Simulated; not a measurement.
**Molecular dynamics, with input and output: AlH4OF (part 1 of 4)**

The run: molecular dynamics of AlH4OF. Method and program: RKS BLYP-D4/6-31G*.

It belongs to a series of runs on one base structure; here: dynamics from the highest image of the converged band. Figures and captions count atoms from 1; the log counts them from 0 in places.

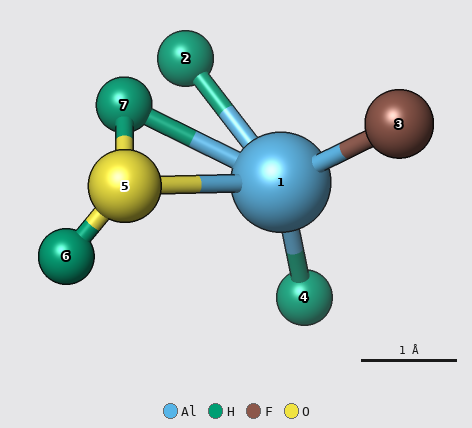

**Figure 1.** The structure as given in the input (ball-and-stick view, seen at a tilt; atoms are numbered from 1 in the order of the input). Sticks mark near contacts. Bond lengths as drawn: Al–F 1.67 Å, Al–H 1.59 to 1.84 Å, Al–O 1.89 Å and H–O 0.98 to 1.25 Å.

### Input
```yaml
crystal:
  periodic: [false, false, false]
  atoms:
    - { symbol: Al, position_ang: [0.032623, -0.220226, -0.073439] }
    - { symbol: H, position_ang: [0.005308, -0.07313, 1.705244] }
    - { symbol: F, position_ang: [1.467705, 0.340868, -0.711842] }
    - { symbol: H, position_ang: [-1.350176, 0.129251, -0.765104] }
    - { symbol: O, position_ang: [0.185672, -1.98358, 0.602209] }
    - { symbol: H, position_ang: [-0.597522, -2.571465, 0.516667] }
    - { symbol: H, position_ang: [0.04019, -1.146818, 1.515266] }
basis:
  gaussian: { orbitals: "6-31G*" }
hamiltonian:
  xc: blyp
  dispersion: d4
md:
  timestep: 0.5
  n_steps: 200
  ensemble: nve
  temperature: 300.0
  initial_velocities: maxwell_boltzmann
  seed: 9022
```

Launch command:
```bash
dft run input.yaml --threads 1 --pin off --max-ram 2048MiB --backend cpu --events-out ev --progress --plain --runs-dir out
```

### The program's output
```
Engine: dft, aarch64-unknown-linux-gnu
Functional definition: BLYP
  parameter beta = 0.0042
  parameter a = 0.04918
  parameter b = 0.132
  parameter c = 0.2533
  parameter d = 0.349
  exchange = b88_x(beta = beta)
  correlation = lyp_c(a = a, b = b, c = c, d = d)
655 factors; their error is unknown
mean field evaluation 1: about -11419.1393 eV, gradient 6.4e1 eV
mean field evaluation 2: about -11383.8949 eV, gradient 1.5e2 eV
mean field evaluation 4: about -11425.9507 eV, gradient 4.0e0 eV
mean field evaluation 8: about -11425.9632 eV, gradient 8.6e-2 eV
mean field -11425.96320707 eV, -419.8964030639 hartree, gradient 2.4e-5 eV, S^2 0.000000; 0 other end points of the search recorded, 0 dependent functions left out
the calculation of the forces begins
reference -11425.96353487 eV, -419.8964151103 hartree; 17, 17 occupied and 40, 40 virtual orbitals, 655 factors
md step     0: t =     0.00 fs  T =   300.0 K  F+E_penalty+E_count = -11426.14538795 eV  E_kin = 0.193890 eV  conserved = -11425.95149795 eV  (24 SCF iters)
these checks for a lower state are left out or cut short: starts, cluster_reference, orbital_swaps, neighbouring_geometries, increment
655 factors; their error is unknown
mean field evaluation 16: about -11425.9849 eV, gradient 5.2e-1 eV
mean field -11425.95977651 eV, -419.8962769929 hartree, gradient 8.9e-6 eV, S^2 0.000000; 0 other end points of the search recorded, 0 dependent functions left out
the calculation of the forces begins
reference -11425.96010465 eV, -419.8962890520 hartree; 17, 17 occupied and 40, 40 virtual orbitals, 655 factors
md step     1: t =     0.50 fs  T =   294.2 K  F+E_penalty+E_count = -11426.14160079 eV  E_kin = 0.190160 eV  conserved = -11425.95144117 eV  (29 SCF iters, 3 dispersion substeps)
[... from here on the SCF iterations and repeated set-up lines of each step are left out, up to the last step ...]
md step     2: t =     1.00 fs  T =   277.2 K  F+E_penalty+E_count = -11426.13047121 eV  E_kin = 0.179127 eV  conserved = -11425.95134376 eV  (28 SCF iters, 3 dispersion substeps)
md step     3: t =     1.50 fs  T =   251.0 K  F+E_penalty+E_count = -11426.11342737 eV  E_kin = 0.162205 eV  conserved = -11425.95122251 eV  (28 SCF iters, 3 dispersion substeps)
md step     4: t =     2.00 fs  T =   218.5 K  F+E_penalty+E_count = -11426.09231076 eV  E_kin = 0.141218 eV  conserved = -11425.95109280 eV  (28 SCF iters, 3 dispersion substeps)
md step     5: t =     2.50 fs  T =   182.8 K  F+E_penalty+E_count = -11426.06913498 eV  E_kin = 0.118169 eV  conserved = -11425.95096601 eV  (28 SCF iters, 3 dispersion substeps)
md step     6: t =     3.00 fs  T =   147.1 K  F+E_penalty+E_count = -11426.04589453 eV  E_kin = 0.095044 eV  conserved = -11425.95085025 eV  (29 SCF iters, 3 dispersion substeps)
md step     7: t =     3.50 fs  T =   114.0 K  F+E_penalty+E_count = -11426.02442699 eV  E_kin = 0.073676 eV  conserved = -11425.95075075 eV  (28 SCF iters, 3 dispersion substeps)
md step     8: t =     4.00 fs  T =    86.1 K  F+E_penalty+E_count = -11426.00632144 eV  E_kin = 0.055650 eV  conserved = -11425.95067099 eV  (28 SCF iters, 3 dispersion substeps)
md step     9: t =     4.50 fs  T =    65.4 K  F+E_penalty+E_count = -11425.99285448 eV  E_kin = 0.042240 eV  conserved = -11425.95061427 eV  (21 SCF iters, 3 dispersion substeps)
md step    10: t =     5.00 fs  T =    53.1 K  F+E_penalty+E_count = -11425.98493472 eV  E_kin = 0.034351 eV  conserved = -11425.95058403 eV  (21 SCF iters, 3 dispersion substeps)
md step    11: t =     5.50 fs  T =    50.2 K  F+E_penalty+E_count = -11425.98304668 eV  E_kin = 0.032463 eV  conserved = -11425.95058354 eV  (21 SCF iters, 3 dispersion substeps)
md step    12: t =     6.00 fs  T =    56.6 K  F+E_penalty+E_count = -11425.98719764 eV  E_kin = 0.036582 eV  conserved = -11425.95061552 eV  (22 SCF iters, 3 dispersion substeps)
md step    13: t =     6.50 fs  T =    71.5 K  F+E_penalty+E_count = -11425.99687896 eV  E_kin = 0.046198 eV  conserved = -11425.95068055 eV  (23 SCF iters, 3 dispersion substeps)
md step    14: t =     7.00 fs  T =    93.3 K  F+E_penalty+E_count = -11426.01106131 eV  E_kin = 0.060285 eV  conserved = -11425.95077619 eV  (28 SCF iters, 3 dispersion substeps)
md step    15: t =     7.50 fs  T =   119.7 K  F+E_penalty+E_count = -11426.02823911 eV  E_kin = 0.077343 eV  conserved = -11425.95089631 eV  (29 SCF iters, 3 dispersion substeps)
md step    16: t =     8.00 fs  T =   147.8 K  F+E_penalty+E_count = -11426.04653451 eV  E_kin = 0.095504 eV  conserved = -11425.95103090 eV  (28 SCF iters, 3 dispersion substeps)
md step    17: t =     8.50 fs  T =   174.4 K  F+E_penalty+E_count = -11426.06386283 eV  E_kin = 0.112696 eV  conserved = -11425.95116657 eV  (28 SCF iters, 3 dispersion substeps)
md step    18: t =     9.00 fs  T =   196.3 K  F+E_penalty+E_count = -11426.07815183 eV  E_kin = 0.126865 eV  conserved = -11425.95128669 eV  (25 SCF iters, 3 dispersion substeps)
md step    19: t =     9.50 fs  T =   210.8 K  F+E_penalty+E_count = -11426.08760213 eV  E_kin = 0.136228 eV  conserved = -11425.95137420 eV  (28 SCF iters, 3 dispersion substeps)
md step    20: t =    10.00 fs  T =   215.9 K  F+E_penalty+E_count = -11426.09095953 eV  E_kin = 0.139547 eV  conserved = -11425.95141247 eV  (28 SCF iters, 3 dispersion substeps)
md step    21: t =    10.50 fs  T =   211.0 K  F+E_penalty+E_count = -11426.08776752 eV  E_kin = 0.136379 eV  conserved = -11425.95138878 eV  (28 SCF iters, 3 dispersion substeps)
md step    22: t =    11.00 fs  T =   196.9 K  F+E_penalty+E_count = -11426.07854891 eV  E_kin = 0.127250 eV  conserved = -11425.95129909 eV  (28 SCF iters, 3 dispersion substeps)
md step    23: t =    11.50 fs  T =   175.9 K  F+E_penalty+E_count = -11426.06485304 eV  E_kin = 0.113702 eV  conserved = -11425.95115119 eV  (28 SCF iters, 3 dispersion substeps)
md step    24: t =    12.00 fs  T =   151.9 K  F+E_penalty+E_count = -11426.04911203 eV  E_kin = 0.098144 eV  conserved = -11425.95096811 eV  (28 SCF iters, 3 dispersion substeps)
md step    25: t =    12.50 fs  T =   129.2 K  F+E_penalty+E_count = -11426.03427125 eV  E_kin = 0.083486 eV  conserved = -11425.95078493 eV  (28 SCF iters, 3 dispersion substeps)
md step    26: t =    13.00 fs  T =   112.3 K  F+E_penalty+E_count = -11426.02323454 eV  E_kin = 0.072592 eV  conserved = -11425.95064248 eV  (28 SCF iters, 3 dispersion substeps)
md step    27: t =    13.50 fs  T =   104.7 K  F+E_penalty+E_count = -11426.01823854 eV  E_kin = 0.067664 eV  conserved = -11425.95057461 eV  (28 SCF iters, 3 dispersion substeps)
md step    28: t =    14.00 fs  T =   107.9 K  F+E_penalty+E_count = -11426.02034066 eV  E_kin = 0.069745 eV  conserved = -11425.95059612 eV  (28 SCF iters, 3 dispersion substeps)
md step    29: t =    14.50 fs  T =   121.5 K  F+E_penalty+E_count = -11426.02919449 eV  E_kin = 0.078497 eV  conserved = -11425.95069753 eV  (28 SCF iters, 3 dispersion substeps)
md step    30: t =    15.00 fs  T =   142.9 K  F+E_penalty+E_count = -11426.04319202 eV  E_kin = 0.092343 eV  conserved = -11425.95084881 eV  (28 SCF iters, 3 dispersion substeps)
md step    31: t =    15.50 fs  T =   168.5 K  F+E_penalty+E_count = -11426.05991668 eV  E_kin = 0.108905 eV  conserved = -11425.95101119 eV  (27 SCF iters, 3 dispersion substeps)
md step    32: t =    16.00 fs  T =   194.3 K  F+E_penalty+E_count = -11426.07674018 eV  E_kin = 0.125591 eV  conserved = -11425.95114874 eV  (27 SCF iters, 3 dispersion substeps)
md step    33: t =    16.50 fs  T =   216.8 K  F+E_penalty+E_count = -11426.09137810 eV  E_kin = 0.140140 eV  conserved = -11425.95123855 eV  (27 SCF iters, 3 dispersion substeps)
md step    34: t =    17.00 fs  T =   233.6 K  F+E_penalty+E_count = -11426.10226452 eV  E_kin = 0.150992 eV  conserved = -11425.95127205 eV  (27 SCF iters, 3 dispersion substeps)
md step    35: t =    17.50 fs  T =   243.6 K  F+E_penalty+E_count = -11426.10870528 eV  E_kin = 0.157452 eV  conserved = -11425.95125345 eV  (27 SCF iters, 3 dispersion substeps)
md step    36: t =    18.00 fs  T =   247.0 K  F+E_penalty+E_count = -11426.11083567 eV  E_kin = 0.159641 eV  conserved = -11425.95119496 eV  (27 SCF iters, 3 dispersion substeps)
md step    37: t =    18.50 fs  T =   245.0 K  F+E_penalty+E_count = -11426.10944857 eV  E_kin = 0.158336 eV  conserved = -11425.95111245 eV  (24 SCF iters, 3 dispersion substeps)
md step    38: t =    19.00 fs  T =   239.4 K  F+E_penalty+E_count = -11426.10575761 eV  E_kin = 0.154735 eV  conserved = -11425.95102263 eV  (26 SCF iters, 3 dispersion substeps)
md step    39: t =    19.50 fs  T =   232.4 K  F+E_penalty+E_count = -11426.10114212 eV  E_kin = 0.150201 eV  conserved = -11425.95094117 eV  (26 SCF iters, 3 dispersion substeps)
md step    40: t =    20.00 fs  T =   225.9 K  F+E_penalty+E_count = -11426.09690599 eV  E_kin = 0.146025 eV  conserved = -11425.95088142 eV  (26 SCF iters, 3 dispersion substeps)
md step    41: t =    20.50 fs  T =   221.6 K  F+E_penalty+E_count = -11426.09407443 eV  E_kin = 0.143222 eV  conserved = -11425.95085199 eV  (27 SCF iters, 3 dispersion substeps)
md step    42: t =    21.00 fs  T =   220.3 K  F+E_penalty+E_count = -11426.09325937 eV  E_kin = 0.142404 eV  conserved = -11425.95085544 eV  (27 SCF iters, 3 dispersion substeps)
md step    43: t =    21.50 fs  T =   222.4 K  F+E_penalty+E_count = -11426.09462510 eV  E_kin = 0.143740 eV  conserved = -11425.95088521 eV  (27 SCF iters, 3 dispersion substeps)
md step    44: t =    22.00 fs  T =   227.6 K  F+E_penalty+E_count = -11426.09799375 eV  E_kin = 0.147070 eV  conserved = -11425.95092375 eV  (25 SCF iters, 3 dispersion substeps)
md step    45: t =    22.50 fs  T =   235.4 K  F+E_penalty+E_count = -11426.10311189 eV  E_kin = 0.152168 eV  conserved = -11425.95094382 eV  (26 SCF iters, 3 dispersion substeps)
md step    46: t =    23.00 fs  T =   246.2 K  F+E_penalty+E_count = -11426.11004526 eV  E_kin = 0.159128 eV  conserved = -11425.95091766 eV  (26 SCF iters, 3 dispersion substeps)
md step    47: t =    23.50 fs  T =   261.1 K  F+E_penalty+E_count = -11426.11955700 eV  E_kin = 0.168723 eV  conserved = -11425.95083442 eV  (26 SCF iters, 3 dispersion substeps)
md step    48: t =    24.00 fs  T =   282.4 K  F+E_penalty+E_count = -11426.13320484 eV  E_kin = 0.182484 eV  conserved = -11425.95072132 eV  (26 SCF iters, 3 dispersion substeps)
md step    49: t =    24.50 fs  T =   312.9 K  F+E_penalty+E_count = -11426.15287813 eV  E_kin = 0.202232 eV  conserved = -11425.95064607 eV  (27 SCF iters, 3 dispersion substeps)
md step    50: t =    25.00 fs  T =   354.4 K  F+E_penalty+E_count = -11426.17976665 eV  E_kin = 0.229081 eV  conserved = -11425.95068591 eV  (26 SCF iters, 3 dispersion substeps)
md step    51: t =    25.50 fs  T =   405.9 K  F+E_penalty+E_count = -11426.21323670 eV  E_kin = 0.262363 eV  conserved = -11425.95087383 eV  (27 SCF iters, 3 dispersion substeps)
md step    52: t =    26.00 fs  T =   463.0 K  F+E_penalty+E_count = -11426.25038896 eV  E_kin = 0.299224 eV  conserved = -11425.95116526 eV  (25 SCF iters, 3 dispersion substeps)
md step    53: t =    26.50 fs  T =   518.8 K  F+E_penalty+E_count = -11426.28676015 eV  E_kin = 0.335302 eV  conserved = -11425.95145790 eV  (25 SCF iters, 3 dispersion substeps)
md step    54: t =    27.00 fs  T =   566.6 K  F+E_penalty+E_count = -11426.31787098 eV  E_kin = 0.366222 eV  conserved = -11425.95164878 eV  (25 SCF iters, 3 dispersion substeps)
md step    55: t =    27.50 fs  T =   602.1 K  F+E_penalty+E_count = -11426.34079524 eV  E_kin = 0.389113 eV  conserved = -11425.95168188 eV  (26 SCF iters, 3 dispersion substeps)
md step    56: t =    28.00 fs  T =   624.3 K  F+E_penalty+E_count = -11426.35504450 eV  E_kin = 0.403486 eV  conserved = -11425.95155819 eV  (25 SCF iters, 3 dispersion substeps)
md step    57: t =    28.50 fs  T =   636.3 K  F+E_penalty+E_count = -11426.36257305 eV  E_kin = 0.411252 eV  conserved = -11425.95132111 eV  (26 SCF iters, 3 dispersion substeps)
md step    58: t =    29.00 fs  T =   643.8 K  F+E_penalty+E_count = -11426.36710795 eV  E_kin = 0.416073 eV  conserved = -11425.95103528 eV  (26 SCF iters, 3 dispersion substeps)
md step    59: t =    29.50 fs  T =   653.5 K  F+E_penalty+E_count = -11426.37312968 eV  E_kin = 0.422359 eV  conserved = -11425.95077089 eV  (26 SCF iters, 3 dispersion substeps)
md step    60: t =    30.00 fs  T =   671.8 K  F+E_penalty+E_count = -11426.38475947 eV  E_kin = 0.434166 eV  conserved = -11425.95059342 eV  (25 SCF iters, 3 dispersion substeps)
md step    61: t =    30.50 fs  T =   702.7 K  F+E_penalty+E_count = -11426.40472797 eV  E_kin = 0.454174 eV  conserved = -11425.95055369 eV  (24 SCF iters, 3 dispersion substeps)
md step    62: t =    31.00 fs  T =   747.2 K  F+E_penalty+E_count = -11426.43358986 eV  E_kin = 0.482913 eV  conserved = -11425.95067636 eV  (25 SCF iters, 3 dispersion substeps)
md step    63: t =    31.50 fs  T =   802.2 K  F+E_penalty+E_count = -11426.46938240 eV  E_kin = 0.518438 eV  conserved = -11425.95094418 eV  (26 SCF iters, 3 dispersion substeps)
md step    64: t =    32.00 fs  T =   861.3 K  F+E_penalty+E_count = -11426.50794758 eV  E_kin = 0.556659 eV  conserved = -11425.95128815 eV  (25 SCF iters, 3 dispersion substeps)
md step    65: t =    32.50 fs  T =   916.7 K  F+E_penalty+E_count = -11426.54404266 eV  E_kin = 0.592448 eV  conserved = -11425.95159422 eV  (24 SCF iters, 3 dispersion substeps)
md step    66: t =    33.00 fs  T =   961.4 K  F+E_penalty+E_count = -11426.57309960 eV  E_kin = 0.621359 eV  conserved = -11425.95174032 eV  (25 SCF iters, 3 dispersion substeps)
md step    67: t =    33.50 fs  T =   992.4 K  F+E_penalty+E_count = -11426.59304101 eV  E_kin = 0.641378 eV  conserved = -11425.95166325 eV  (25 SCF iters, 3 dispersion substeps)
md step    68: t =    34.00 fs  T =  1011.5 K  F+E_penalty+E_count = -11426.60513370 eV  E_kin = 0.653708 eV  conserved = -11425.95142521 eV  (24 SCF iters, 3 dispersion substeps)
md step    69: t =    34.50 fs  T =  1023.9 K  F+E_penalty+E_count = -11426.61296876 eV  E_kin = 0.661765 eV  conserved = -11425.95120422 eV  (25 SCF iters, 3 dispersion substeps)
md step    70: t =    35.00 fs  T =  1034.5 K  F+E_penalty+E_count = -11426.61979575 eV  E_kin = 0.668622 eV  conserved = -11425.95117405 eV  (25 SCF iters, 3 dispersion substeps)
md step    71: t =    35.50 fs  T =  1043.8 K  F+E_penalty+E_count = -11426.62599653 eV  E_kin = 0.674638 eV  conserved = -11425.95135851 eV  (24 SCF iters, 3 dispersion substeps)
md step    72: t =    36.00 fs  T =  1047.7 K  F+E_penalty+E_count = -11426.62875954 eV  E_kin = 0.677147 eV  conserved = -11425.95161258 eV  (26 SCF iters, 3 dispersion substeps)
md step    73: t =    36.50 fs  T =  1040.5 K  F+E_penalty+E_count = -11426.62421917 eV  E_kin = 0.672471 eV  conserved = -11425.95174866 eV  (26 SCF iters, 3 dispersion substeps)
md step    74: t =    37.00 fs  T =  1019.0 K  F+E_penalty+E_count = -11426.61026380 eV  E_kin = 0.658592 eV  conserved = -11425.95167215 eV  (26 SCF iters, 3 dispersion substeps)
md step    75: t =    37.50 fs  T =   985.0 K  F+E_penalty+E_count = -11426.58802775 eV  E_kin = 0.636615 eV  conserved = -11425.95141302 eV  (27 SCF iters, 3 dispersion substeps)
md step    76: t =    38.00 fs  T =   944.5 K  F+E_penalty+E_count = -11426.56151307 eV  E_kin = 0.610440 eV  conserved = -11425.95107310 eV  (25 SCF iters, 3 dispersion substeps)
md step    77: t =    38.50 fs  T =   905.6 K  F+E_penalty+E_count = -11426.53606143 eV  E_kin = 0.585302 eV  conserved = -11425.95075977 eV  (26 SCF iters, 3 dispersion substeps)
md step    78: t =    39.00 fs  T =   875.9 K  F+E_penalty+E_count = -11426.51666632 eV  E_kin = 0.566117 eV  conserved = -11425.95054927 eV  (26 SCF iters, 3 dispersion substeps)
md step    79: t =    39.50 fs  T =   860.7 K  F+E_penalty+E_count = -11426.50672604 eV  E_kin = 0.556248 eV  conserved = -11425.95047839 eV  (26 SCF iters, 3 dispersion substeps)
md step    80: t =    40.00 fs  T =   861.6 K  F+E_penalty+E_count = -11426.50740530 eV  E_kin = 0.556854 eV  conserved = -11425.95055165 eV  (25 SCF iters, 3 dispersion substeps)
md step    81: t =    40.50 fs  T =   877.0 K  F+E_penalty+E_count = -11426.51754263 eV  E_kin = 0.566797 eV  conserved = -11425.95074577 eV  (25 SCF iters, 3 dispersion substeps)
md step    82: t =    41.00 fs  T =   902.1 K  F+E_penalty+E_count = -11426.53403009 eV  E_kin = 0.583020 eV  conserved = -11425.95101025 eV  (26 SCF iters, 3 dispersion substeps)
md step    83: t =    41.50 fs  T =   930.5 K  F+E_penalty+E_count = -11426.55264533 eV  E_kin = 0.601378 eV  conserved = -11425.95126689 eV  (25 SCF iters, 3 dispersion substeps)
md step    84: t =    42.00 fs  T =   956.0 K  F+E_penalty+E_count = -11426.56930721 eV  E_kin = 0.617885 eV  conserved = -11425.95142211 eV  (25 SCF iters, 3 dispersion substeps)
md step    85: t =    42.50 fs  T =   975.0 K  F+E_penalty+E_count = -11426.58151964 eV  E_kin = 0.630113 eV  conserved = -11425.95140714 eV  (25 SCF iters, 3 dispersion substeps)
md step    86: t =    43.00 fs  T =   987.4 K  F+E_penalty+E_count = -11426.58937824 eV  E_kin = 0.638142 eV  conserved = -11425.95123662 eV  (25 SCF iters, 3 dispersion substeps)
md step    87: t =    43.50 fs  T =   996.8 K  F+E_penalty+E_count = -11426.59529071 eV  E_kin = 0.644254 eV  conserved = -11425.95103703 eV  (25 SCF iters, 3 dispersion substeps)
md step    88: t =    44.00 fs  T =  1007.4 K  F+E_penalty+E_count = -11426.60207126 eV  E_kin = 0.651088 eV  conserved = -11425.95098295 eV  (25 SCF iters, 3 dispersion substeps)
md step    89: t =    44.50 fs  T =  1020.0 K  F+E_penalty+E_count = -11426.61039313 eV  E_kin = 0.659232 eV  conserved = -11425.95116132 eV  (25 SCF iters, 3 dispersion substeps)
md step    90: t =    45.00 fs  T =  1030.6 K  F+E_penalty+E_count = -11426.61755011 eV  E_kin = 0.666062 eV  conserved = -11425.95148853 eV  (25 SCF iters, 3 dispersion substeps)
md step    91: t =    45.50 fs  T =  1031.9 K  F+E_penalty+E_count = -11426.61867794 eV  E_kin = 0.666903 eV  conserved = -11425.95177494 eV  (25 SCF iters, 3 dispersion substeps)
md step    92: t =    46.00 fs  T =  1017.6 K  F+E_penalty+E_count = -11426.60952891 eV  E_kin = 0.657662 eV  conserved = -11425.95186651 eV  (23 SCF iters, 3 dispersion substeps)
md step    93: t =    46.50 fs  T =   985.7 K  F+E_penalty+E_count = -11426.58877995 eV  E_kin = 0.637052 eV  conserved = -11425.95172807 eV  (25 SCF iters, 3 dispersion substeps)
md step    94: t =    47.00 fs  T =   939.5 K  F+E_penalty+E_count = -11426.55862214 eV  E_kin = 0.607197 eV  conserved = -11425.95142551 eV  (26 SCF iters, 3 dispersion substeps)
md step    95: t =    47.50 fs  T =   886.2 K  F+E_penalty+E_count = -11426.52380581 eV  E_kin = 0.572741 eV  conserved = -11425.95106442 eV  (26 SCF iters, 3 dispersion substeps)
md step    96: t =    48.00 fs  T =   834.4 K  F+E_penalty+E_count = -11426.49002068 eV  E_kin = 0.539278 eV  conserved = -11425.95074229 eV  (24 SCF iters, 3 dispersion substeps)
md step    97: t =    48.50 fs  T =   791.9 K  F+E_penalty+E_count = -11426.46235236 eV  E_kin = 0.511823 eV  conserved = -11425.95052959 eV  (25 SCF iters, 3 dispersion substeps)
md step    98: t =    49.00 fs  T =   763.9 K  F+E_penalty+E_count = -11426.44414603 eV  E_kin = 0.493678 eV  conserved = -11425.95046816 eV  (26 SCF iters, 3 dispersion substeps)
md step    99: t =    49.50 fs  T =   751.6 K  F+E_penalty+E_count = -11426.43634019 eV  E_kin = 0.485770 eV  conserved = -11425.95057034 eV  (26 SCF iters, 3 dispersion substeps)
md step   100: t =    50.00 fs  T =   752.7 K  F+E_penalty+E_count = -11426.43729167 eV  E_kin = 0.486478 eV  conserved = -11425.95081382 eV  (26 SCF iters, 3 dispersion substeps)
```

The BLYP-D4/6-31G* dynamics run behind this (7 atoms in its input) took 7.3 min of wall time on one thread of Arm Neoverse N1, with a peak memory of 0.095 GiB. The host was shared, so the time is rough. The program was a development build.
